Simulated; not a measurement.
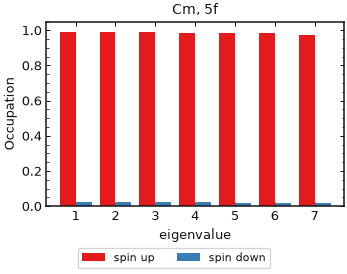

Eigenvalues of the local occupation matrix of the f shell (Löwdin-orthogonalised atomic projectors).

Calculation on CmC, space group F-43m (No. 216), 2 atoms in the cell, zincblende type.

Level of theory: DFT PBEsol+U, scalar-relativistic, plane waves, PAW, Ueff = 2 eV on Cm f, spin-polarised, 6×6×6 k mesh, 420 eV cutoff, Gaussian smearing of 0.05 eV.

Q: How many states of the shell are filled, counting eigenvalues over 0.6?

A: Counting eigenvalues over 0.6 as filled, Cm has 7 filled f states (f⁷), 7 up and 0 down; the eigenvalues sum to 7.1.

The run may have settled in a state above the lowest, so this need not be the ground state. The structure was built from a prototype or by substitution, so it need not be a known phase. The k mesh is coarse for this system. The cell is at −6 GPa in this functional. Spin-orbit coupling is left out, which matters for Cm.

The PBEsol+U single point behind this (2 atoms in its input) took 3.3 s of wall time on 4 threads of Arm Neoverse N1, with a peak memory of 0.34 GiB. The host was shared, so the time is rough. The program was a development build.
